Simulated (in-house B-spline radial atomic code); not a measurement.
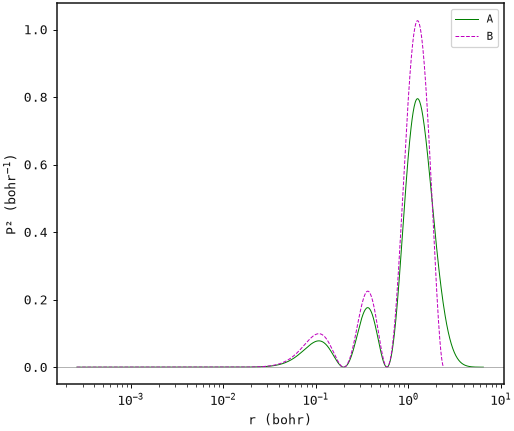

The neutral iridium atom in [Kr] 4d10 4f14 5s2 5p5 5d7 6s2 6f1 (high spin) was computed in two surroundings: the hard spherical wall at 2.43 bohr; the hard spherical wall at 6.57 bohr. All numbers are computed, not measured: scalar-relativistic (spin-free one-electron X2C) Hartree-Fock, spin-polarised, average of configuration, Fermi nucleus, hard spherical wall, basis-set limit (an in-house B-spline radial code). Radial functions and radii carry no picture-change correction.

The plot shows P² of the 5d up orbital in both runs.

> Which curve belongs to which run?

A is the hard spherical wall at 6.57 bohr (⟨r⟩ = 1.56 bohr, eigenvalue −18.9 eV); B is the hard spherical wall at 2.43 bohr (⟨r⟩ = 1.32 bohr, eigenvalue 15.6 eV). The tighter surroundings squeeze the orbital.

Of two timed runs behind this, the shorter took 0.37 s of wall time and the longer 0.4 s, on one thread (processor not recorded).
